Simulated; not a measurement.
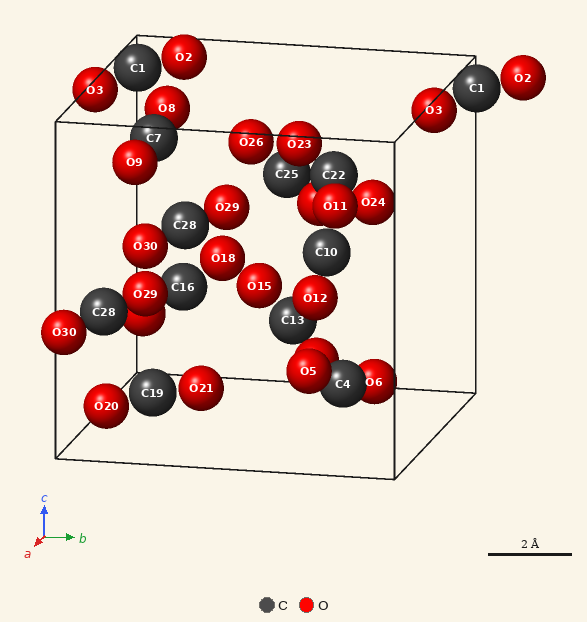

*The starting structure (spheres-only view of the cell of the calculation, seen slightly off an axis; atoms are numbered from 1 in the order of the input).*

# Molecular dynamics, with input and output: CO$_{2}$ (part 1 of 5)

CO$_{2}$ (disordered cell, 30 atoms in the cell), computed with DFT PBE, scalar-relativistic, plane waves, PAW, no spin polarisation.

It belongs to a series of runs on one base structure; here: dynamics from the last frame of the run before. Figures and captions count atoms from 1; the log counts them from 0 in places.

**The input**
```yaml
crystal:
  lattice:
    - [8.406118, 0.0, 0.0]
    - [0.0, 8.406118, 0.0]
    - [0.0, 0.0, 8.406118]
  atoms:
    - { symbol: C, position: [0.03581521, 0.01080041, 0.91391076] }
    - { symbol: O, position: [0.00439911, 0.14045931, 0.94538522] }
    - { symbol: O, position: [0.05464812, -0.11008042, 0.84640835] }
    - { symbol: C, position: [0.58184408, 0.74751137, 0.16174475] }
    - { symbol: O, position: [0.69492172, 0.6747312, 0.2234288] }
    - { symbol: O, position: [0.46761021, 0.81295352, 0.14298975] }
    - { symbol: C, position: [0.5398092, 0.17970811, 0.84461122] }
    - { symbol: O, position: [0.41977667, 0.19053203, 0.90250183] }
    - { symbol: O, position: [0.67788582, 0.15705835, 0.80651225] }
    - { symbol: C, position: [0.78850228, 0.74921911, 0.60415272] }
    - { symbol: O, position: [0.73209016, 0.76039733, 0.72818707] }
    - { symbol: O, position: [0.86324373, 0.73280523, 0.48775451] }
    - { symbol: C, position: [1.08418214, 0.48041184, 0.20541307] }
    - { symbol: O, position: [1.10812343, 0.554925, 0.09780908] }
    - { symbol: O, position: [1.07302413, 0.37868032, 0.29992718] }
    - { symbol: C, position: [0.43139298, 0.24047809, 0.37957478] }
    - { symbol: O, position: [0.47164376, 0.13111089, 0.30345175] }
    - { symbol: O, position: [0.39757824, 0.34791852, 0.46184952] }
    - { symbol: C, position: [0.74349389, 0.22521561, 0.14447439] }
    - { symbol: O, position: [0.75129089, 0.0901801, 0.09835749] }
    - { symbol: O, position: [0.69920868, 0.35743778, 0.15420315] }
    - { symbol: C, position: [0.40183884, 0.67747373, 0.72994181] }
    - { symbol: O, position: [0.42794443, 0.58174022, 0.82431062] }
    - { symbol: O, position: [0.36772749, 0.78396044, 0.64692959] }
    - { symbol: C, position: [0.09449351, 0.46540248, 0.64158861] }
    - { symbol: O, position: [0.05901555, 0.35074618, 0.72089386] }
    - { symbol: O, position: [0.13735257, 0.57239594, 0.57247042] }
    - { symbol: C, position: [-0.01155024, 0.13978931, 0.44224076] }
    - { symbol: O, position: [-0.09732045, 0.24137763, 0.47978556] }
    - { symbol: O, position: [0.08332629, 0.04454098, 0.39894288] }
basis:
  ecutwfc: 420.0
kpoints:
  mp_grid: { grid: [1, 1, 1] }
hamiltonian:
  xc: pbe
scf:
  occupations: { method: fermi_dirac, width: 0.02 }
  lower_state_search: "off"
md:
  timestep: 1
  n_steps: 280
  ensemble: nve
  temperature: 1500.0
  initial_velocities: maxwell_boltzmann
  seed: 193536
```

Command:
```bash
dft run input.yaml --threads 1 --pin off --max-ram 3072MiB --backend cpu --events-out ev --progress --plain --runs-dir out
```

**Log**
```
Warning: md: disabling space-group detection — thermal motion breaks the input geometry's symmetry, so no spatial operation reduces the k-mesh or symmetrises the density; time reversal is kept, so that k and −k are solved as one point where they differ and the mesh holds both, and exact exchange and, on two spinor components, a DFT+U term hold to it where the run has them: on two components no moment then forms, and a state that bears one, which a typed moment (crystal.atoms[].spin; refused beside efield: under a hybrid functional) reaches, can lie lower, under hf by electronvolts; crystal.symmetry.detect: false (a key that needs symmetry detection or time reversal refuses this as the deck is read) with time_reversal: false beside it drops time reversal too
Engine: dft, x86_64-unknown-linux-gnu
Pseudopotentials: kind: paw
Pseudopotential: C, paw, valence charge 4, recommended cutoff 420 eV (normal), C.paw
Pseudopotential: O, paw, valence charge 6, recommended cutoff 420 eV (normal), O.paw
Functional definition: PBE
  parameter kappa = 0.804
  parameter beta = 0.06672455060314922
  exchange = pbe_x(kappa = kappa, mu = beta*pi^2/3)
  correlation = pbe_c(beta = beta)
Crystal: 30 atoms, lattice volume = 594.000 Å³
Basis set: ecut = 420 eV, 11633 PW (Γ), exchange–correlation on 120×120×120 points (8 copies of the dense FFT grid, shifted against one another)
Bands: 110, of which v1, the nominal top of the filled ones, is band 80 counted from 1 (79 counted from 0)
Symmetry: 1 space group operations
k-points: 1
Non-local potential: C, projectors of the file, l = 0: 2, l = 1: 2, l = 2: 1
Non-local potential: O, projectors of the file, l = 0: 2, l = 1: 2, l = 2: 1
PAW form: soft (Blöchl's): semilocal exchange-correlation on the pseudo side does not see the compensation charge
PAW one-centre angular grid: C, 110 points (default); XC on 64 Gauss nodes
PAW one-centre angular grid: O, 110 points (default); XC on 64 Gauss nodes
Initial density: superposition of atomic densities (neutral atoms: chi_scale 0, normalization atom), corrected by the library's trained network
Initial wavefunctions: pseudopotential atomic-orbital guess
Functional: x = pbe(κ = 0.804, μ = 0.2195149727645171), c = pbe(β = 0.06672455060314922)
SCF iter   1: F=—  HF=-13845.553498 eV  |F-HF|=—  |Δ(HF+E_count)|=         —  Δρ=5.28e-3  dr2=1.64e-1  ethr=1.77e-3  ⟨swp⟩=6.0  Hψ=433  notcnv=0  defer=18
preconditioner: auto → Resta (q_TF=auto, 2.193 Å⁻¹)  ε∞=2.5  [insulator: Δε(μ)=5.576 eV  Ē_g=15.626 eV  σ=0.020 eV  W_gap=1.00  n_scr=92 (ndim 8)  ℏωp=19.3 eV  f_vac=0.380  D(μ)=0.00/eV (n_scr^D=0)  ε∞_Penn≈2.5  vacuum switching on, ρ_ref=1.8e-2 e/Å³]
SCF iter   2: F=—  HF=-13845.545198 eV  |F-HF|=—  |Δ(HF+E_count)|=   8.30e-3  Δρ=3.13e-3  dr2=3.34e-2  ethr=1.03e-4  ⟨swp⟩=3.0  Hψ=194  notcnv=0  defer=24
SCF iter   3: F=—  HF=-13845.542893 eV  |F-HF|=—  |Δ(HF+E_count)|=   2.31e-3  Δρ=1.40e-3  dr2=1.02e-2  ethr=2.09e-5  ⟨swp⟩=3.0  Hψ=172  notcnv=0  defer=24
SCF iter   4: F=—  HF=-13845.542561 eV  |F-HF|=—  |Δ(HF+E_count)|=   3.33e-4  Δρ=5.56e-4  dr2=1.72e-3  ethr=6.35e-6  ⟨swp⟩=2.0  Hψ=158  notcnv=0  defer=24
SCF iter   5: F=—  HF=-13845.542333 eV  |F-HF|=—  |Δ(HF+E_count)|=   2.28e-4  Δρ=2.08e-4  dr2=2.10e-4  ethr=1.07e-6  ⟨swp⟩=2.0  Hψ=152  notcnv=0  defer=24
SCF iter   6: F=—  HF=-13845.542314 eV  |F-HF|=—  |Δ(HF+E_count)|=   1.93e-5  Δρ=8.14e-5  dr2=3.23e-5  ethr=1.31e-7  ⟨swp⟩=2.0  Hψ=147  notcnv=0  defer=24
SCF iter   7: F=—  HF=-13845.542328 eV  |F-HF|=—  |Δ(HF+E_count)|=   1.46e-5  Δρ=3.84e-5  dr2=6.40e-6  ethr=2.02e-8  ⟨swp⟩=2.0  Hψ=149  notcnv=0  defer=24
SCF iter   8: F=—  HF=-13845.542245 eV  |F-HF|=—  |Δ(HF+E_count)|=   8.36e-5  Δρ=1.04e-5  dr2=3.57e-7  ethr=4.00e-9  ⟨swp⟩=2.0  Hψ=133  notcnv=0  defer=24
SCF iter   9: F=—  HF=-13845.542245 eV  |F-HF|=—  |Δ(HF+E_count)|=   2.53e-7  Δρ=4.62e-6  dr2=9.81e-8  ethr=2.23e-10  ⟨swp⟩=2.0  Hψ=165  notcnv=0  defer=24
SCF iter  10: F=-13845.542245 eV  HF=-13845.542245 eV  |F-HF|=7.15e-10  |Δ(HF+E_count)|=   2.99e-9  Δρ=1.32e-6  dr2=6.33e-9  ethr=1.87e-11  ⟨swp⟩=4.0  Hψ=334  notcnv=0
SCF 1 converged in 10 iterations: F = -13845.542245 eV  dr2 = 6.33e-9
  greatest PAW one-centre occupation: 0.891 electrons in one spin orbital (limit 2), on the O atom at site 5 (counted from 0), in its partial waves of l = 0
md step     0: t =     0.00 fs  T =  1500.0 K  F+E_penalty+E_count = -13845.54224492 eV  E_kin = 5.622810 eV  conserved = -13839.91943496 eV  (10 SCF iters)
Initial density: handed on by an earlier stage of this run
Initial wavefunctions: those handed on with the density
iter 1 solved again at ethr=6.59e-5 eV; its pass at ethr=3.10e-3 eV (dr2=1.05e-1 eV) is discarded
SCF iter   1: F=—  HF=-13845.718612 eV  |F-HF|=—  |Δ(HF+E_count)|=         —  Δρ=6.33e-3  dr2=1.06e-1  ethr=6.59e-5  ⟨swp⟩=4.0  Hψ=558  notcnv=0
preconditioner: auto → Resta (q_TF=auto, 2.193 Å⁻¹)  ε∞=2.5  [insulator: Δε(μ)=5.464 eV  Ē_g=15.610 eV  σ=0.020 eV  W_gap=1.00  n_scr=92 (ndim 8)  ℏωp=19.3 eV  f_vac=0.378  D(μ)=0.00/eV (n_scr^D=0)  ε∞_Penn≈2.5]
SCF iter   2: F=—  HF=-13845.687014 eV  |F-HF|=—  |Δ(HF+E_count)|=   3.16e-2  Δρ=2.72e-3  dr2=2.34e-2  ethr=6.59e-5  ⟨swp⟩=2.0  Hψ=210  notcnv=0
SCF iter   3: F=—  HF=-13845.682252 eV  |F-HF|=—  |Δ(HF+E_count)|=   4.76e-3  Δρ=1.55e-3  dr2=1.18e-2  ethr=1.46e-5  ⟨swp⟩=2.0  Hψ=219  notcnv=0
SCF iter   4: F=—  HF=-13845.679924 eV  |F-HF|=—  |Δ(HF+E_count)|=   2.33e-3  Δρ=2.26e-4  dr2=4.49e-4  ethr=7.37e-6  ⟨swp⟩=2.0  Hψ=216  notcnv=0
SCF iter   5: F=—  HF=-13845.679904 eV  |F-HF|=—  |Δ(HF+E_count)|=   2.01e-5  Δρ=1.59e-4  dr2=1.34e-4  ethr=2.80e-7  ⟨swp⟩=2.0  Hψ=168  notcnv=0
SCF iter   6: F=—  HF=-13845.679897 eV  |F-HF|=—  |Δ(HF+E_count)|=   7.42e-6  Δρ=4.53e-5  dr2=1.09e-5  ethr=8.37e-8  ⟨swp⟩=2.0  Hψ=176  notcnv=0
SCF iter   7: F=—  HF=-13845.679828 eV  |F-HF|=—  |Δ(HF+E_count)|=   6.91e-5  Δρ=3.51e-5  dr2=6.64e-6  ethr=6.83e-9  ⟨swp⟩=2.0  Hψ=189  notcnv=0
SCF iter   8: F=—  HF=-13845.679826 eV  |F-HF|=—  |Δ(HF+E_count)|=   1.28e-6  Δρ=6.62e-6  dr2=2.54e-7  ethr=4.15e-9  ⟨swp⟩=2.0  Hψ=183  notcnv=0
SCF iter   9: F=—  HF=-13845.679826 eV  |F-HF|=—  |Δ(HF+E_count)|=   6.82e-8  Δρ=3.35e-6  dr2=6.84e-8  ethr=1.59e-10  ⟨swp⟩=2.0  Hψ=169  notcnv=0
SCF iter  10: F=—  HF=-13845.679826 eV  |F-HF|=—  |Δ(HF+E_count)|=   1.33e-8  Δρ=3.19e-6  dr2=5.81e-8  ethr=1.87e-11  ⟨swp⟩=5.0  Hψ=335  notcnv=0
SCF iter  11: F=-13845.679826 eV  HF=-13845.679826 eV  |F-HF|=9.10e-9  |Δ(HF+E_count)|=   1.26e-8  Δρ=1.27e-6  dr2=9.54e-9  ethr=1.87e-11  ⟨swp⟩=3.0  Hψ=364  notcnv=0
SCF 2 converged in 11 iterations: F = -13845.679826 eV  dr2 = 9.54e-9
  greatest PAW one-centre occupation: 0.892 electrons in one spin orbital (limit 2), on the O atom at site 26 (counted from 0), in its partial waves of l = 0
md step     1: t =     1.00 fs  T =  1534.8 K  F+E_penalty+E_count = -13845.67982624 eV  E_kin = 5.753106 eV  conserved = -13839.92672024 eV  (11 SCF iters)
[... from here on the SCF iterations and repeated set-up lines of each step are left out, up to the last step ...]
md step     2: t =     2.00 fs  T =  1503.7 K  F+E_penalty+E_count = -13845.55401789 eV  E_kin = 5.636623 eV  conserved = -13839.91739482 eV  (11 SCF iters)
md step     3: t =     3.00 fs  T =  1440.7 K  F+E_penalty+E_count = -13845.30261427 eV  E_kin = 5.400586 eV  conserved = -13839.90202790 eV  (11 SCF iters)
md step     4: t =     4.00 fs  T =  1401.0 K  F+E_penalty+E_count = -13845.14890997 eV  E_kin = 5.251547 eV  conserved = -13839.89736298 eV  (11 SCF iters)
md step     5: t =     5.00 fs  T =  1402.3 K  F+E_penalty+E_count = -13845.16262365 eV  E_kin = 5.256490 eV  conserved = -13839.90613334 eV  (8 SCF iters)
md step     6: t =     6.00 fs  T =  1414.2 K  F+E_penalty+E_count = -13845.21698721 eV  E_kin = 5.301200 eV  conserved = -13839.91578716 eV  (6 SCF iters)
md step     7: t =     7.00 fs  T =  1400.1 K  F+E_penalty+E_count = -13845.16409764 eV  E_kin = 5.248269 eV  conserved = -13839.91582840 eV  (6 SCF iters)
md step     8: t =     8.00 fs  T =  1356.7 K  F+E_penalty+E_count = -13844.99299571 eV  E_kin = 5.085782 eV  conserved = -13839.90721340 eV  (6 SCF iters)
md step     9: t =     9.00 fs  T =  1313.5 K  F+E_penalty+E_count = -13844.82261511 eV  E_kin = 4.923864 eV  conserved = -13839.89875064 eV  (6 SCF iters)
md step    10: t =    10.00 fs  T =  1300.6 K  F+E_penalty+E_count = -13844.77342511 eV  E_kin = 4.875218 eV  conserved = -13839.89820750 eV  (11 SCF iters)
md step    11: t =    11.00 fs  T =  1320.1 K  F+E_penalty+E_count = -13844.85305029 eV  E_kin = 4.948375 eV  conserved = -13839.90467544 eV  (6 SCF iters)
md step    12: t =    12.00 fs  T =  1348.4 K  F+E_penalty+E_count = -13844.96561287 eV  E_kin = 5.054521 eV  conserved = -13839.91109210 eV  (6 SCF iters)
md step    13: t =    13.00 fs  T =  1360.5 K  F+E_penalty+E_count = -13845.01242284 eV  E_kin = 5.099955 eV  conserved = -13839.91246783 eV  (6 SCF iters)
md step    14: t =    14.00 fs  T =  1349.6 K  F+E_penalty+E_count = -13844.96833940 eV  E_kin = 5.059047 eV  conserved = -13839.90929233 eV  (6 SCF iters)
md step    15: t =    15.00 fs  T =  1326.4 K  F+E_penalty+E_count = -13844.87785284 eV  E_kin = 4.972194 eV  conserved = -13839.90565834 eV  (6 SCF iters)
md step    16: t =    16.00 fs  T =  1304.6 K  F+E_penalty+E_count = -13844.79552834 eV  E_kin = 4.890357 eV  conserved = -13839.90517110 eV  (6 SCF iters)
md step    17: t =    17.00 fs  T =  1287.2 K  F+E_penalty+E_count = -13844.73257055 eV  E_kin = 4.824991 eV  conserved = -13839.90757912 eV  (6 SCF iters)
md step    18: t =    18.00 fs  T =  1267.2 K  F+E_penalty+E_count = -13844.65947485 eV  E_kin = 4.750237 eV  conserved = -13839.90923826 eV  (6 SCF iters)
md step    19: t =    19.00 fs  T =  1240.9 K  F+E_penalty+E_count = -13844.55848249 eV  E_kin = 4.651475 eV  conserved = -13839.90700750 eV  (6 SCF iters)
md step    20: t =    20.00 fs  T =  1218.0 K  F+E_penalty+E_count = -13844.46809024 eV  E_kin = 4.565807 eV  conserved = -13839.90228303 eV  (11 SCF iters)
md step    21: t =    21.00 fs  T =  1216.5 K  F+E_penalty+E_count = -13844.46086979 eV  E_kin = 4.559964 eV  conserved = -13839.90090599 eV  (6 SCF iters)
md step    22: t =    22.00 fs  T =  1241.4 K  F+E_penalty+E_count = -13844.56005455 eV  E_kin = 4.653586 eV  conserved = -13839.90646887 eV  (6 SCF iters)
md step    23: t =    23.00 fs  T =  1274.8 K  F+E_penalty+E_count = -13844.69218907 eV  E_kin = 4.778508 eV  conserved = -13839.91368150 eV  (6 SCF iters)
md step    24: t =    24.00 fs  T =  1293.4 K  F+E_penalty+E_count = -13844.76233848 eV  E_kin = 4.848484 eV  conserved = -13839.91385454 eV  (6 SCF iters)
md step    25: t =    25.00 fs  T =  1298.1 K  F+E_penalty+E_count = -13844.77312990 eV  E_kin = 4.866167 eV  conserved = -13839.90696303 eV  (7 SCF iters)
md step    26: t =    26.00 fs  T =  1312.3 K  F+E_penalty+E_count = -13844.82203672 eV  E_kin = 4.919120 eV  conserved = -13839.90291679 eV  (6 SCF iters)
md step    27: t =    27.00 fs  T =  1348.2 K  F+E_penalty+E_count = -13844.96243718 eV  E_kin = 5.053899 eV  conserved = -13839.90853825 eV  (7 SCF iters)
md step    28: t =    28.00 fs  T =  1384.9 K  F+E_penalty+E_count = -13845.10947958 eV  E_kin = 5.191301 eV  conserved = -13839.91817895 eV  (6 SCF iters)
md step    29: t =    29.00 fs  T =  1386.9 K  F+E_penalty+E_count = -13845.12024847 eV  E_kin = 5.198999 eV  conserved = -13839.92124901 eV  (6 SCF iters)
md step    30: t =    30.00 fs  T =  1343.3 K  F+E_penalty+E_count = -13844.94909589 eV  E_kin = 5.035572 eV  conserved = -13839.91352421 eV  (11 SCF iters)
md step    31: t =    31.00 fs  T =  1282.7 K  F+E_penalty+E_count = -13844.70967114 eV  E_kin = 4.808072 eV  conserved = -13839.90159964 eV  (6 SCF iters)
md step    32: t =    32.00 fs  T =  1247.9 K  F+E_penalty+E_count = -13844.57508908 eV  E_kin = 4.677681 eV  conserved = -13839.89740787 eV  (6 SCF iters)
md step    33: t =    33.00 fs  T =  1254.4 K  F+E_penalty+E_count = -13844.60610488 eV  E_kin = 4.702044 eV  conserved = -13839.90406051 eV  (6 SCF iters)
md step    34: t =    34.00 fs  T =  1278.5 K  F+E_penalty+E_count = -13844.70497374 eV  E_kin = 4.792448 eV  conserved = -13839.91252589 eV  (6 SCF iters)
md step    35: t =    35.00 fs  T =  1287.4 K  F+E_penalty+E_count = -13844.74026189 eV  E_kin = 4.825858 eV  conserved = -13839.91440428 eV  (6 SCF iters)
md step    36: t =    36.00 fs  T =  1270.8 K  F+E_penalty+E_count = -13844.67306778 eV  E_kin = 4.763750 eV  conserved = -13839.90931822 eV  (6 SCF iters)
md step    37: t =    37.00 fs  T =  1245.7 K  F+E_penalty+E_count = -13844.57122927 eV  E_kin = 4.669369 eV  conserved = -13839.90186012 eV  (6 SCF iters)
md step    38: t =    38.00 fs  T =  1239.1 K  F+E_penalty+E_count = -13844.54240511 eV  E_kin = 4.644768 eV  conserved = -13839.89763689 eV  (6 SCF iters)
md step    39: t =    39.00 fs  T =  1266.8 K  F+E_penalty+E_count = -13844.64833150 eV  E_kin = 4.748581 eV  conserved = -13839.89975004 eV  (6 SCF iters)
md step    40: t =    40.00 fs  T =  1320.6 K  F+E_penalty+E_count = -13844.85704591 eV  E_kin = 4.950402 eV  conserved = -13839.90664354 eV  (11 SCF iters)
md step    41: t =    41.00 fs  T =  1373.8 K  F+E_penalty+E_count = -13845.06387999 eV  E_kin = 5.149697 eV  conserved = -13839.91418294 eV  (6 SCF iters)
md step    42: t =    42.00 fs  T =  1396.8 K  F+E_penalty+E_count = -13845.15447252 eV  E_kin = 5.236027 eV  conserved = -13839.91844559 eV  (6 SCF iters)
md step    43: t =    43.00 fs  T =  1374.1 K  F+E_penalty+E_count = -13845.06789786 eV  E_kin = 5.151046 eV  conserved = -13839.91685215 eV  (5 SCF iters)
md step    44: t =    44.00 fs  T =  1314.1 K  F+E_penalty+E_count = -13844.83573707 eV  E_kin = 4.925772 eV  conserved = -13839.90996553 eV  (7 SCF iters)
md step    45: t =    45.00 fs  T =  1245.4 K  F+E_penalty+E_count = -13844.57058874 eV  E_kin = 4.668478 eV  conserved = -13839.90211107 eV  (6 SCF iters)
md step    46: t =    46.00 fs  T =  1201.0 K  F+E_penalty+E_count = -13844.39995054 eV  E_kin = 4.502103 eV  conserved = -13839.89784784 eV  (6 SCF iters)
md step    47: t =    47.00 fs  T =  1199.8 K  F+E_penalty+E_count = -13844.39617019 eV  E_kin = 4.497377 eV  conserved = -13839.89879283 eV  (6 SCF iters)
md step    48: t =    48.00 fs  T =  1238.9 K  F+E_penalty+E_count = -13844.54839158 eV  E_kin = 4.643901 eV  conserved = -13839.90449038 eV  (6 SCF iters)
md step    49: t =    49.00 fs  T =  1296.2 K  F+E_penalty+E_count = -13844.77127728 eV  E_kin = 4.858906 eV  conserved = -13839.91237162 eV  (7 SCF iters)
md step    50: t =    50.00 fs  T =  1342.3 K  F+E_penalty+E_count = -13844.94920472 eV  E_kin = 5.031835 eV  conserved = -13839.91736953 eV  (11 SCF iters)
md step    51: t =    51.00 fs  T =  1359.2 K  F+E_penalty+E_count = -13845.01140708 eV  E_kin = 5.095071 eV  conserved = -13839.91633592 eV  (6 SCF iters)
md step    52: t =    52.00 fs  T =  1352.0 K  F+E_penalty+E_count = -13844.97846847 eV  E_kin = 5.068046 eV  conserved = -13839.91042245 eV  (6 SCF iters)
md step    53: t =    53.00 fs  T =  1344.7 K  F+E_penalty+E_count = -13844.94449738 eV  E_kin = 5.040721 eV  conserved = -13839.90377658 eV  (6 SCF iters)
md step    54: t =    54.00 fs  T =  1361.5 K  F+E_penalty+E_count = -13845.00705660 eV  E_kin = 5.103657 eV  conserved = -13839.90339911 eV  (6 SCF iters)
md step    55: t =    55.00 fs  T =  1401.2 K  F+E_penalty+E_count = -13845.16429076 eV  E_kin = 5.252431 eV  conserved = -13839.91185970 eV  (6 SCF iters)
md step    56: t =    56.00 fs  T =  1431.1 K  F+E_penalty+E_count = -13845.28532009 eV  E_kin = 5.364590 eV  conserved = -13839.92072999 eV  (7 SCF iters)
md step    57: t =    57.00 fs  T =  1416.6 K  F+E_penalty+E_count = -13845.23089628 eV  E_kin = 5.310052 eV  conserved = -13839.92084449 eV  (7 SCF iters)
md step    58: t =    58.00 fs  T =  1354.3 K  F+E_penalty+E_count = -13844.98864807 eV  E_kin = 5.076616 eV  conserved = -13839.91203254 eV  (7 SCF iters)
md step    59: t =    59.00 fs  T =  1276.0 K  F+E_penalty+E_count = -13844.68361238 eV  E_kin = 4.783220 eV  conserved = -13839.90039261 eV  (6 SCF iters)
md step    60: t =    60.00 fs  T =  1225.8 K  F+E_penalty+E_count = -13844.48808911 eV  E_kin = 4.594876 eV  conserved = -13839.89321299 eV  (11 SCF iters)
md step    61: t =    61.00 fs  T =  1231.0 K  F+E_penalty+E_count = -13844.50887222 eV  E_kin = 4.614297 eV  conserved = -13839.89457522 eV  (7 SCF iters)
md step    62: t =    62.00 fs  T =  1286.3 K  F+E_penalty+E_count = -13844.72416428 eV  E_kin = 4.821777 eV  conserved = -13839.90238730 eV  (6 SCF iters)
md step    63: t =    63.00 fs  T =  1360.5 K  F+E_penalty+E_count = -13845.01131098 eV  E_kin = 5.099837 eV  conserved = -13839.91147392 eV  (6 SCF iters)
automatic band count: iteration 1 solves 93 bands in place of 110: the levels show a gap, and the empty bands left out lie too high to hold charge; the band table lists the bands solved (type scf.n_extra_bands for more)
preconditioner: auto → Resta (q_TF=auto, 2.193 Å⁻¹)  ε∞=2.8  [insulator: Δε(μ)=5.509 eV  Ē_g=14.343 eV  σ=0.020 eV  W_gap=1.00  n_scr=92 (ndim 8)
[...]
SCF iter  11: F=-13844.862896 eV  HF=-13844.862896 eV  |F-HF|=6.36e-9  |Δ(HF+E_count)|=   1.02e-8  Δρ=1.21e-6  dr2=8.77e-9  ethr=1.87e-11  ⟨swp⟩=3.0  Hψ=361  notcnv=0
SCF 281 converged in 11 iterations: F = -13844.862896 eV  dr2 = 8.77e-9
md step   280: t =   280.00 fs  T =  1317.2 K  F+E_penalty+E_count = -13844.86289607 eV  E_kin = 4.937527 eV  conserved = -13839.92536900 eV  (11 SCF iters)
```

Timing: the PBE dynamics run behind this (30 atoms in its input) needed 18 min on one thread of Intel Xeon Platinum 8259CL (Skylake/Cascade Lake), with a peak memory of 0.63 GiB. The host was shared, and the program was a development build.
